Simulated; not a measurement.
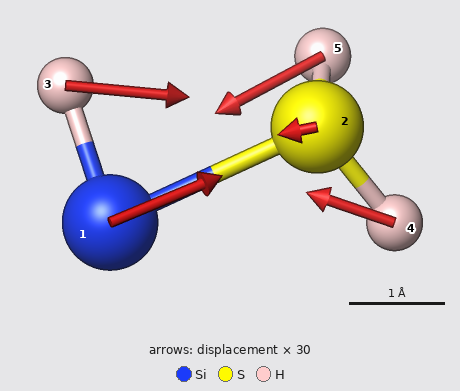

A relaxation of SiH₃S (charge +1). The starting structure is drawn; red arrows show the displacements, magnified 30 times. The two geometries are superimposed by the best rigid fit.

A ball-and-stick model, seen from a free direction.

These are results of RKS PBE0-D4/def2-TZVP, not measurements.

Input
```yaml
crystal:
  periodic: [false, false, false]
  atoms:
    - {symbol: Si, position_ang: [-0.769261, -0.469879, -0.256737]}
    - {symbol: S, position_ang: [1.108610, 1.007567, -0.506469]}
    - {symbol: H, position_ang: [-0.037371, -0.903661, 1.026826]}
    - {symbol: H, position_ang: [0.573645, 2.070705, -1.185379]}
    - {symbol: H, position_ang: [1.202908, 1.643716, 0.704092]}
basis:
  gaussian: {orbitals: def2-TZVP}
total_charge: 1
hamiltonian: {xc: pbe0, dispersion: d4}
relax: {f_tol: 0.005, max_steps: 200}
```

Command:
```bash
dft run in.yaml --threads 2 --pin off --events-out ev --progress --plain --max-ram 4352MiB
```

What did the optimiser do to the structure, and how much energy did it gain?

Answer. After 5 accepted moves (6 points after the start) the energy has fallen by 2.49 kJ/mol. Largest force component: 0.44 eV/Å at the start, 0.0013 eV/Å at the end. The line search rejected the trial step at point 5 of the run, counted from 0. The largest moves after the best rigid fit, 0.045 Å, are those of Si1 and H5. Largest moves by element: H 0.045 Å, Si 0.045 Å, S 0.014 Å. Near-neighbour distances that change, for instance: Si1–S2 2.402 → 2.346 Å, Si1–H3 1.540 → 1.518 Å, S2–H4 1.370 → 1.349 Å.

The PBE0-D4/def2-TZVP run behind this (5 atoms in its input) took 6.5 s of wall time on 2 threads of Arm Neoverse V2. The host was shared with other jobs. The program was a development build.
